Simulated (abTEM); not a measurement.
# Atom columns of Ca₃BiN along [001]: a STEM simulation

Ca₃BiN, cubic, space group Pm3̄m (No. 221), a = 4.916 Å. Multislice simulation (abTEM) with 200 keV electrons focused to a probe of 21 mrad half-angle, through 30 Å of crystal along [001], with the atoms at rest. The potential is that of free atoms plus the change by bonding from a density by PBE in GPAW (a 550 eV cutoff and 5 × 5 × 5 k-points). The annular bright-field detector collects from 10 to 21 mrad. Symbols in the lower left quarter mark the atom columns.

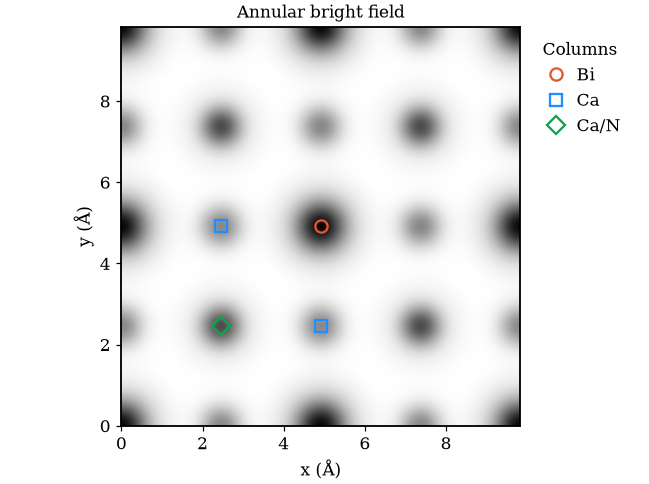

In the annular bright field atoms are dark: the Bi column lies about 50 % under the open gap, Ca/N about 37 % and Ca about 25 %. In the length of one repeat the Ca/N column holds two atoms and the Bi column one.

Whether Ca₃BiN takes this structure at room conditions isn't tested here.

Measured cost: 9.1 s on 1 thread of AMD EPYC 7B13 (Zen 3), shared host (abTEM, STEM image, Ca3BiN).
